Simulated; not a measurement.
# λ, α²F and ρ(T) of ZnAg in the L11 ordering

Aim: how strongly do electrons couple to phonons in ZnAg in the L11 ordering, and what resistivity does that give?

Main program and level: unnamed code; DFT PBE, scalar-relativistic, plane waves, PAW, in the first sound run; inputs show where later runs differ.

The structure was built from a prototype and need not be the compound's stable phase.

### 1. Starting point

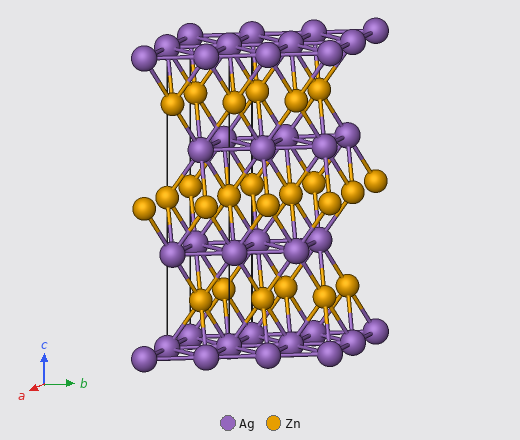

The cell as given, slightly off an axis (silver purple, zinc orange). 2×3×1 cells are drawn. This picture shows the conventional cell, with its axes. Some periodic images of atoms are drawn too.

Coordinates:

```cif
data_structure
_symmetry_space_group_name_H-M 'P 1'
_symmetry_Int_Tables_number 1
_cell_length_a 4.9107
_cell_length_b 4.9107
_cell_length_c 4.9107
_cell_angle_alpha 33.557
_cell_angle_beta 33.557
_cell_angle_gamma 33.557
_cell_volume 32.23
loop_
_atom_site_label
_atom_site_type_symbol
_atom_site_fract_x
_atom_site_fract_y
_atom_site_fract_z
_atom_site_occupancy
Ag1 Ag 0.00000 0.00000 0.00000 1
Zn2 Zn 0.50000 0.50000 0.50000 1
```

### 2. Relaxing cell and atoms

The structure is brought to rest under this functional.

Input file input.yaml:

```yaml
crystal:
  lattice:
    - [4.00958, 2.00479, 2.00479]
    - [2.00479, 4.00958, 2.00479]
    - [2.00479, 2.00479, 4.00958]
  atoms:
    - { symbol: Ag, position: [0.0, 0.0, 0.0] }
    - { symbol: Zn, position: [0.5, 0.5, 0.5] }
kpoints:
  mp_grid: { grid: [12, 12, 12] }
hamiltonian:
  xc: pbe
scf:
  occupations: { method: gaussian, width: 0.1 }
output:
  forces: true
  stress: true
  eigenvalues: true
  write_density: true
  write_potential: true
  elf: true
  volumetric_format: npy
relax:
  adjacent_minimum: "off"
  f_tol: 0.005
  max_steps: 80
  cell: { stress_tol: 0.05 }
```

Command:

```sh
> dft run input.yaml --threads 4 --pin off --max-ram 8192MiB --backend cpu --events-out ev --progress --plain --runs-dir out
```

Numbers of over 12 decimals in the logs are rounded to 6 here.

The log of the run:

```text
basis.fft_grid_basis auto: the FFT boxes are laid along the combinations [[1, -1, 0], [0, 1, 0], [0, -1, 1]] of the cell's own vectors, 2.835, 4.911 and 2.835 Å long. The dense box has 20×36×20 points. Along the cell's own vectors, as sized, it would have 36×36×36, 3.24 times as many. Of the 12 symmetry operations that the crystal satisfies within crystal.symmetry.tolerance (time reversal apart; of a slab, those that [...]
Engine: dft, aarch64-unknown-linux-gnu
Pseudopotentials: kind: paw
Pseudopotential: Ag, paw, valence charge 19, recommended cutoff 420 eV (normal), Ag.paw
Pseudopotential: Zn, paw, valence charge 12, recommended cutoff 420 eV (normal), Zn.paw
Functional definition: PBE
  parameter kappa = 0.804
  parameter beta = 0.066725
  exchange = pbe_x(kappa = kappa, mu = beta*pi^2/3)
  correlation = pbe_c(beta = beta)
Crystal: 2 atoms, lattice volume = 32.230 Å³
Basis set: ecut = 420 eV, 663 PW (Γ), FFT grids on a1−a2, a2, −a2+a3, exchange–correlation on 40×72×40 points (8 copies of the dense FFT grid, shifted against one another)
Bands: 20, of which v1, the nominal top of the filled ones, is band 16 counted from 1 (15 counted from 0)
Symmetry: 12 space group operations
Space group: R-3m (ITA 166), of the structure as read, at distance tolerance 3.2e-5 Å
k-points: 189 of 1728
Non-local potential: Ag, projectors of the file, l = 0: 3, l = 1: 2, l = 2: 2, l = 3: 1
Non-local potential: Zn, projectors of the file, l = 0: 2, l = 1: 2, l = 2: 3, l = 3: 1
PAW form: soft (Blöchl's): semilocal exchange-correlation on the pseudo side does not see the compensation charge
PAW one-centre angular grid: Ag, 590 points (default); XC on 64 Gauss nodes
PAW one-centre angular grid: Zn, 590 points (default); XC on 64 Gauss nodes
Initial density: superposition of atomic densities (neutral atoms: chi_scale 0, normalization atom), corrected by the library's trained network
Initial wavefunctions: pseudopotential atomic-orbital guess
Functional: x = pbe(κ = 0.804, μ = 0.219515), c = pbe(β = 0.066725)
SCF iter   1: F=—  HF=-10909.639187 eV  |F-HF|=—  |Δ(HF+E_count)|=         —  Δρ=1.48e-3  dr2=3.96e-4  ethr=1.77e-3  ⟨swp⟩=5.0  Hψ=15726  notcnv=0
preconditioner: auto → none  [metal: Δε(μ)=0.021 eV  Ē_g=12.624 eV  σ=0.100 eV  W_gap=0.12  n_scr=8 (ndim 8)  ℏωp=31.4 eV  f_vac=0.000  D(μ)=0.56/eV (n_scr^D=2)  sad-step TF]
SCF iter   2: F=—  HF=-10909.639930 eV  |F-HF|=—  |Δ(HF+E_count)|=   7.42e-4  Δρ=8.42e-4  dr2=1.33e-4  ethr=1.28e-6  ⟨swp⟩=2.3  Hψ=7673  notcnv=0
SCF iter   3: F=—  HF=-10909.639967 eV  |F-HF|=—  |Δ(HF+E_count)|=   3.77e-5  Δρ=4.23e-4  dr2=9.66e-5  ethr=4.28e-7  ⟨swp⟩=2.0  Hψ=5915  notcnv=0
SCF iter   4: F=—  HF=-10909.639938 eV  |F-HF|=—  |Δ(HF+E_count)|=   2.92e-5  Δρ=1.24e-4  dr2=4.79e-6  ethr=3.12e-7  ⟨swp⟩=2.0  Hψ=4826  notcnv=0
SCF iter   5: F=—  HF=-10909.639937 eV  |F-HF|=—  |Δ(HF+E_count)|=   9.51e-7  Δρ=6.42e-5  dr2=7.53e-7  ethr=1.55e-8  ⟨swp⟩=2.0  Hψ=5859  notcnv=0
SCF iter   6: F=-10909.639937 eV  HF=-10909.639937 eV  |F-HF|=2.63e-9  |Δ(HF+E_count)|=   1.43e-7  Δρ=1.77e-5  dr2=4.55e-8  ethr=3.23e-10  ⟨swp⟩=6.6  Hψ=23750  notcnv=0
SCF 1 converged in 6 iterations: F = -10909.639937 eV  dr2 = 4.55e-8
  greatest PAW one-centre occupation: 1.000 electrons in one spin orbital (limit 2), on the Ag atom at site 0 (counted from 0), in its partial waves of l = 0
relax step   1: F+E_penalty+E_count = -10909.63993693 eV  Δ(F+E_penalty+E_count) = +0.000e0 eV  max|allowed force component| = 9.677e-29 eV/Å  Δτ_max = 0.0000 Å  P = +1.676 GPa  Ω = 32.230 Å³  (6 SCF iters, dr2 threshold 1.00e-7 eV, accepted)
Crystal: 2 atoms, lattice volume = 32.968 Å³
Basis set: ecut = 420 eV, 651 PW (Γ), FFT grids on a1−a2, a2, −a2+a3, exchange–correlation on 40×72×40 points (8 copies of the dense FFT grid, shifted against one another)
Initial density: handed on by an earlier stage of this run
Initial wavefunctions: those handed on with the density
iter 1 solved again at ethr=7.95e-6 eV; its pass at ethr=3.10e-3 eV (dr2=2.47e-3 eV) is discarded
SCF iter   1: F=—  HF=-10909.659073 eV  |F-HF|=—  |Δ(HF+E_count)|=         —  Δρ=2.37e-3  dr2=2.56e-3  ethr=7.95e-6  ⟨swp⟩=2.0  Hψ=24560  notcnv=0
preconditioner: auto → Kerker (q_TF=auto, 2.700 Å⁻¹)  [metal: Δε(μ)=0.049 eV  Ē_g=12.442 eV  σ=0.100 eV  W_gap=0.26  n_scr=14 (ndim 8)  ℏωp=31.0 eV  f_vac=0.000  D(μ)=0.68/eV (n_scr^D=2)]
SCF iter   2: F=—  HF=-10909.658618 eV  |F-HF|=—  |Δ(HF+E_count)|=   4.55e-4  Δρ=1.05e-3  dr2=6.51e-4  ethr=7.95e-6  ⟨swp⟩=2.0  Hψ=5919  notcnv=0
SCF iter   3: F=—  HF=-10909.658510 eV  |F-HF|=—  |Δ(HF+E_count)|=   1.08e-4  Δρ=6.19e-4  dr2=1.70e-4  ethr=2.10e-6  ⟨swp⟩=2.1  Hψ=5514  notcnv=0
SCF iter   4: F=—  HF=-10909.658469 eV  |F-HF|=—  |Δ(HF+E_count)|=   4.02e-5  Δρ=3.54e-4  dr2=4.62e-5  ethr=5.47e-7  ⟨swp⟩=2.0  Hψ=5093  notcnv=0
SCF iter   5: F=—  HF=-10909.658455 eV  |F-HF|=—  |Δ(HF+E_count)|=   1.46e-5  Δρ=1.12e-4  dr2=4.46e-6  ethr=1.49e-7  ⟨swp⟩=2.0  Hψ=5547  notcnv=0
SCF iter   6: F=-10909.658454 eV  HF=-10909.658454 eV  |F-HF|=2.41e-8  |Δ(HF+E_count)|=   1.23e-6  Δρ=1.79e-5  dr2=1.36e-7  ethr=6.45e-10  ⟨swp⟩=9.0  Hψ=31164  notcnv=0
SCF 2 converged in 6 iterations: F = -10909.658454 eV  dr2 = 1.36e-7
relax step   2: F+E_penalty+E_count = -10909.65845362 eV  Δ(F+E_penalty+E_count) = -1.852e-2 eV  max|allowed force component| = 6.521e-29 eV/Å  Δτ_max = 0.0000 Å  P = -0.500 GPa  Ω = 32.968 Å³  energy of the carried Pulay correction = -4.233e-4 eV  (6 SCF iters, dr2 threshold 2.00e-7 eV, accepted)
Crystal: 2 atoms, lattice volume = 32.683 Å³
Basis set: ecut = 420 eV, 639 PW (Γ), FFT grids on a1−a2, a2, −a2+a3, exchange–correlation on 40×72×40 points (8 copies of the dense FFT grid, shifted against one another)
iter 1 solved again at ethr=1.91e-6 eV; its pass at ethr=3.10e-3 eV (dr2=5.91e-4 eV) is discarded
SCF iter   1: F=—  HF=-10909.659166 eV  |F-HF|=—  |Δ(HF+E_count)|=         —  Δρ=1.10e-3  dr2=5.48e-4  ethr=1.91e-6  ⟨swp⟩=2.0  Hψ=23609  notcnv=0
preconditioner: auto → Kerker (q_TF=auto, 2.704 Å⁻¹)  [metal: Δε(μ)=0.048 eV  Ē_g=12.496 eV  σ=0.100 eV  W_gap=0.25  n_scr=14 (ndim 8)  ℏωp=31.2 eV  f_vac=0.000  D(μ)=0.67/eV (n_scr^D=2)]
SCF iter   2: F=—  HF=-10909.659052 eV  |F-HF|=—  |Δ(HF+E_count)|=   1.14e-4  Δρ=4.07e-4  dr2=8.02e-5  ethr=1.77e-6  ⟨swp⟩=2.5  Hψ=5702  notcnv=0
SCF iter   3: F=—  HF=-10909.659024 eV  |F-HF|=—  |Δ(HF+E_count)|=   2.82e-5  Δρ=1.99e-4  dr2=1.50e-5  ethr=2.59e-7  ⟨swp⟩=1.4  Hψ=3985  notcnv=0
SCF iter   4: F=—  HF=-10909.659023 eV  |F-HF|=—  |Δ(HF+E_count)|=   1.12e-6  Δρ=1.24e-4  dr2=3.45e-6  ethr=4.84e-8  ⟨swp⟩=2.4  Hψ=6698  notcnv=0
SCF iter   5: F=—  HF=-10909.659021 eV  |F-HF|=—  |Δ(HF+E_count)|=   1.73e-6  Δρ=2.84e-5  dr2=3.53e-7  ethr=1.11e-8  ⟨swp⟩=2.0  Hψ=5634  notcnv=0
SCF iter   6: F=-10909.659021 eV  HF=-10909.659021 eV  |F-HF|=1.84e-8  |Δ(HF+E_count)|=   7.82e-8  Δρ=7.22e-6  dr2=2.69e-8  ethr=6.45e-10  ⟨swp⟩=9.8  Hψ=28729  notcnv=0
SCF 3 converged in 6 iterations: F = -10909.659021 eV  dr2 = 2.69e-8
relax step   3: F+E_penalty+E_count = -10909.65902098 eV  Δ(F+E_penalty+E_count) = -5.674e-4 eV  max|allowed force component| = 3.787e-29 eV/Å  Δτ_max = 0.0000 Å  P = +0.256 GPa  Ω = 32.683 Å³  energy of the carried Pulay correction = -2.727e-4 eV  (6 SCF iters, dr2 threshold 2.00e-7 eV, accepted)
[...]
relax step   4: F+E_penalty+E_count = -10909.65906054 eV  Δ(F+E_penalty+E_count) = -3.955e-5 eV  max|allowed force component| = 2.945e-29 eV/Å  Δτ_max = 0.0000 Å  P = +0.002 GPa  Ω = 32.777 Å³  energy of the carried Pulay correction = -3.230e-4 eV  (5 SCF iters, dr2 threshold 2.00e-7 eV, accepted)
Initial wavefunctions: pseudopotential atomic-orbital guess (no wavefunctions were taken with the density)
iter 1 solved again at ethr=2.17e-8 eV; its pass at ethr=3.10e-3 eV (dr2=6.72e-6 eV) is discarded
SCF iter   1: F=—  HF=-10909.659167 eV  |F-HF|=—  |Δ(HF+E_count)|=         —  Δρ=3.88e-4  dr2=1.37e-6  ethr=2.17e-8  ⟨swp⟩=3.1  Hψ=27089  notcnv=0
preconditioner: auto → Kerker (q_TF=auto, 2.703 Å⁻¹)  [metal: Δε(μ)=0.043 eV  Ē_g=12.482 eV  σ=0.100 eV  W_gap=0.23  n_scr=14 (ndim 8)  ℏωp=31.1 eV  f_vac=0.000  D(μ)=0.67/eV (n_scr^D=2)]
SCF iter   2: F=—  HF=-10909.659304 eV  |F-HF|=—  |Δ(HF+E_count)|=   1.37e-4  Δρ=1.99e-4  dr2=4.59e-7  ethr=4.43e-9  ⟨swp⟩=2.0  Hψ=4685  notcnv=0
SCF iter   3: F=—  HF=-10909.659352 eV  |F-HF|=—  |Δ(HF+E_count)|=   4.78e-5  Δρ=3.58e-5  dr2=6.29e-8  ethr=1.48e-9  ⟨swp⟩=2.0  Hψ=5688  notcnv=0
SCF iter   4: F=—  HF=-10909.659353 eV  |F-HF|=—  |Δ(HF+E_count)|=   1.14e-6  Δρ=3.18e-6  dr2=2.76e-9  ethr=2.03e-10  ⟨swp⟩=2.0  Hψ=5822  notcnv=0
SCF iter   5: F=—  HF=-10909.659353 eV  |F-HF|=—  |Δ(HF+E_count)|=   1.50e-9  Δρ=1.24e-6  dr2=5.83e-10  ethr=8.89e-12  ⟨swp⟩=2.0  Hψ=4771  notcnv=0
SCF iter   6: F=—  HF=-10909.659353 eV  |F-HF|=—  |Δ(HF+E_count)|=  1.46e-10  Δρ=6.50e-7  dr2=1.46e-10  ethr=1.88e-12  ⟨swp⟩=2.0  Hψ=5125  notcnv=0
SCF iter   7: F=-10909.659353 eV  HF=-10909.659353 eV  |F-HF|=3.64e-12  |Δ(HF+E_count)|=  9.46e-11  Δρ=1.35e-7  dr2=1.02e-11  ethr=1.00e-12  ⟨swp⟩=4.3  Hψ=16746  notcnv=0
SCF 5 converged in 7 iterations: F = -10909.659353 eV  dr2 = 1.02e-11
relax step   5: F+E_penalty+E_count = -10909.65935316 eV  Δ(F+E_penalty+E_count) = -2.926e-4 eV  max|allowed force component| = 2.104e-29 eV/Å  Δτ_max = 0.0000 Å  P = -0.005 GPa  Ω = 32.777 Å³  stress off target by 9.83e-3 GPa  SCF on the basis re-selected at this cell (its energy is not comparable with the rows above)  (7 SCF iters)
basis re-selected at this cell: Δ(F+E_penalty+E_count) = -2.926e-4 eV, ΔP = -0.006 GPa vs the last step (what re-selecting the basis moved, of the pressure what is left beyond the Pulay correction that the steps carried, after the strain that the cell walked since its last selection, with what the two solves' SCF thresholds leave and, on support functions, any second-order correction that the steps lacked; it is no m [...]
SCF converged after 7 iterations
Free energy (F): -10909.659353 eV
Harris-Foulkes:  -10909.659353 eV  (|F-HF|=3.64e-12)
Internal energy: -10909.655993 eV  (E = F + TS)
E sigma→0 (E₀):  -10909.657673 eV
Entropy (-TS):   -0.003360 eV (-1.680 meV/atom)
Fermi energy:    14.206090 eV
--- Per-component energies (eV) ---
  E_band       = -212.448976
  E_kinetic    = 657.476566
  E_local      = -3915.938275  (includes V_loc(G=0)·N_el)
  E_nonlocal   = 691.116524
  E_hartree    = 1723.199645
  E_xc         = -322.338393
  E_vxc        = -287.223828  (∫ρ·V_xc dr)
  E_paw        = -5727.385852  (= ΣΔE_a)
  E_vpaw       = -804.279142  (= ΣTr[D̂ρ^β])
  E_aug_tail   = -0.000009  (compensation charges beyond the density's cutoff)
  E_ewald      = -4015.786197
  E_smearing   = -0.003360  (= −TS)
  E_closure    = 0.000000  (closes the sum)
  Σ components = -10909.659353   (vs F -10909.659353, Δ=0.00e0)
--- Forces (eV/Å), atoms counted from 1 ---
  atom   1  Ag    -0.00000000     0.00000000     0.00000000
  atom   2  Zn    -0.00000000     0.00000000    -0.00000000
  max |Σ_I F_I| component: 1.26e-28 eV/Å
--- Stress (GPa, compression-positive) ---
       -0.004789      -0.002519      -0.002519
       -0.002519      -0.004789      -0.002519
       -0.002519      -0.002519      -0.004789
  P = ⅓ Tr σ = -0.0048 GPa (-0.048 kbar)
--- Band table (eV; the first three rows and the last of 189) ---
  k-point 0: bands = [... 12 lower, 9.2780, 10.2067, 10.2067, 12.7925, 15.9542, 28.5104, 28.5104, 29.2526]
  k-point 1: bands = [... 12 lower, 9.3700, 9.9577, 10.1785, 13.1592, 16.1012, 26.8056, 27.9677, 29.0117]
  k-point 2: bands = [... 12 lower, 9.4906, 9.6310, 10.1007, 13.9274, 16.6179, 23.7906, 26.9338, 27.9573]
  k-point 188: bands = [... 12 lower, 9.2080, 9.2080, 10.1168, 10.1168, 23.5874, 24.8754, 29.4167, 29.4167]
--- Relaxed structure (4 steps of the walk, 4 accepted, 1 SCFs on fresh bases) ---
  F+E_penalty+E_count = -10909.65935316 eV   max|allowed force component| = 2.104e-29 eV/Å   (the final SCF, on the basis selected at the relaxed cell)
  cell:  # Å, volume = 32.7769 Å³
    - [3.971921, 1.924836, 1.924836]
    - [1.924836, 3.971921, 1.924836]
    - [1.924836, 1.924836, 3.971921]
  atoms:
    - { symbol: Ag, position: [0, 0, 0] }
    - { symbol: Zn, position: [0.500000, 0.500000, 0.5] }
```

Elapsed: 8.8 s, on 4 threads of Arm Neoverse V2, shared host; peak memory 0.42 GiB.

Step by step:

| step | energy less that of the first step (eV) | largest force component (eV/Å) | pressure (GPa) | volume (Å³) |
| --- | --- | --- | --- | --- |
| 1 | 0.0000 | 0.0000 | 1.68 | 32.23 |
| 2 | -0.0185 | 0.0000 | -0.50 | 32.97 |
| 3 | -0.0191 | 0.0000 | 0.26 | 32.68 |
| 4 | -0.0191 | 0.0000 | 0.00 | 32.78 |
| 5* | -0.0194 | 0.0000 | 0.00 | 32.78 |

Relaxation steps marked * repeat the geometry before them on a plane-wave basis chosen anew for their cell, so energy and pressure can jump there.

The run keeps the 12 symmetry operations that it works with, so distortions that break them were not tested.

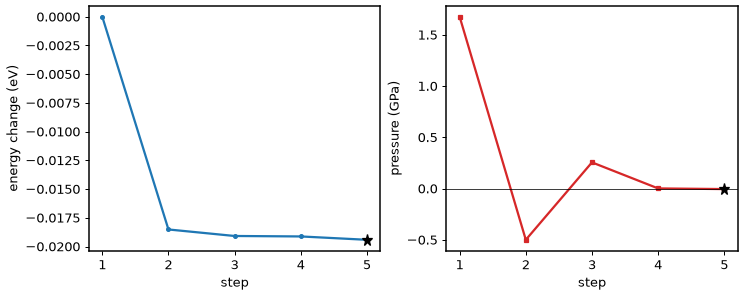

Energy and pressure along the relaxation. Stars mark steps on a basis chosen anew.

| conventional cell, symmetrised | before | after | change |
| --- | --- | --- | --- |
| a (Å) | 2.835 | 2.895 | +2.1 % |
| b (Å) | 2.835 | 2.895 | +2.1 % |
| c (Å) | 13.890 | 13.547 | -2.5 % |
| volume (Å³/atom) | 16.12 | 16.39 | +1.7 % |

The relaxed structure:

```xyz
2
Lattice="3.9719 1.9248 1.9248 1.9248 3.9719 1.9248 1.9248 1.9248 3.9719" Properties=species:S:1:pos:R:3 pbc="T T T"
Ag    0.0000    0.0000    0.0000
Zn    3.9108    3.9108    3.9108
```

This step gave:

| Quantity | Value |
| --- | --- |
| pressure | -0.004789 GPa |
| volume per atom | 16.39 Å³ |
| metallic on mesh | yes |
| gap on the k-mesh | 0 eV |

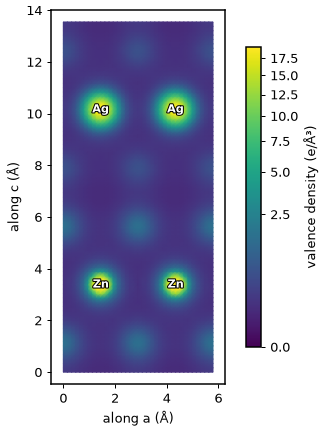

Valence density in the ac plane of the conventional cell at fractional y = 0.000, with atoms of Ag and Zn within 0.2 Å of it. It is the smooth field of the valence electrons, not physical close to the nuclei. The map starts off the cell's origin, so that atoms lie inside it. The colour scale is stretched toward low values.

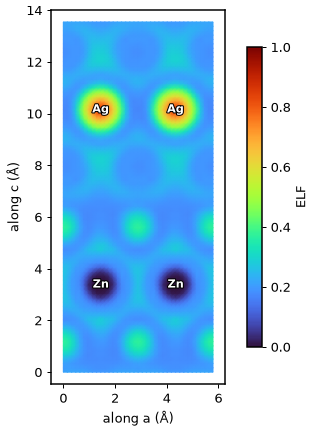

ELF in the ac plane of the conventional cell at fractional y = 0.000, with atoms of Ag and Zn within 0.2 Å of it. It is the smooth field of the valence electrons, not physical close to the nuclei. The map starts off the cell's origin, so that atoms lie inside it.

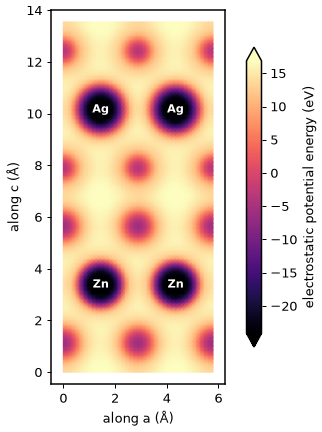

Electrostatic potential energy in the ac plane of the conventional cell at fractional y = 0.000, with atoms of Ag and Zn within 0.2 Å of it. With pseudopotentials it is smooth inside the atoms' cores, unlike the true potential. The map starts off the cell's origin, so that atoms lie inside it.

The largest force is now zero by symmetry and the largest stress component 0.0048 GPa.

### 3. Tight relaxation

No force is left; the cell is relaxed once more with another smearing and tight thresholds.

Input file input.yaml:

```yaml
crystal:
  lattice:
    - [3.9719214031, 1.9248357429, 1.9248357429]
    - [1.9248357429, 3.9719214031, 1.9248357429]
    - [1.9248357429, 1.9248357429, 3.9719214031]
  atoms:
    - { symbol: Ag, position: [0.0, 0.0, 0.0] }
    - { symbol: Zn, position: [0.5, 0.5, 0.5] }
kpoints:
  mp_grid: { grid: [12, 12, 12] }
hamiltonian:
  xc: pbe
scf:
  occupations: { method: methfessel_paxton, width: 0.2 }
output:
  forces: true
  stress: true
  eigenvalues: true
relax:
  adjacent_minimum: "off"
  f_tol: 0.001
  max_steps: 60
  cell: { stress_tol: 0.01 }
```

The log of the run:

```text
[the first part of the log is left out]
  E_hartree    = 1723.021279
  E_xc         = -322.341436
  E_vxc        = -287.228234  (∫ρ·V_xc dr)
  E_paw        = -5727.382621  (= ΣΔE_a)
  E_vpaw       = -804.273799  (= ΣTr[D̂ρ^β])
  E_aug_tail   = -0.000009  (compensation charges beyond the density's cutoff)
  E_ewald      = -4016.086957
  E_smearing   = -0.001012  (= −TS)
  E_closure    = -0.000000  (closes the sum)
  Σ components = -10909.658203   (vs F -10909.658203, Δ=0.00e0)
[...]
--- Stress (GPa, compression-positive) ---
        0.001449       0.000767       0.000767
        0.000767       0.001449       0.000767
        0.000767       0.000767       0.001449
  P = ⅓ Tr σ = 0.0014 GPa (0.014 kbar)
--- Band table (eV; the first three rows and the last of 189) ---
[...]
--- Relaxed structure (3 steps of the walk, 3 accepted, 1 SCFs on fresh bases) ---
[...]
cell:  # Å, volume = 32.7689 Å³
    - [3.971956, 1.925227, 1.925227]
    - [1.925227, 3.971956, 1.925227]
    - [1.925227, 1.925227, 3.971956]
  atoms:
    - { symbol: Ag, position: [0, 0, 0] }
    - { symbol: Zn, position: [0.500000, 0.500000, 0.500000] }
```

Run time: 6.3 s. Hardware: 4 threads; peak memory 0.42 GiB; 23 s of CPU time.

Little changed from the start: no atom moved by 0.005 Å and no cell edge by 0.1 %.

This step gave:

| Property | Result |
| --- | --- |
| pressure | 0.001449 GPa |
| volume per atom | 16.38 Å³ |

The largest force is now zero by symmetry and the largest stress component 0.0014 GPa, small enough for phonons.

(Continued in part 2 of 5.)

[Logs are printed without paths, hosts, clocks, repeated set-up lines and the standing remarks that a program may print on its own settings, such as how far it seeks lower states.]

[Hosts, paths, dates, database ids (printed as entryN), source tags and the programs' standing remarks are cut or masked in the printed files.]
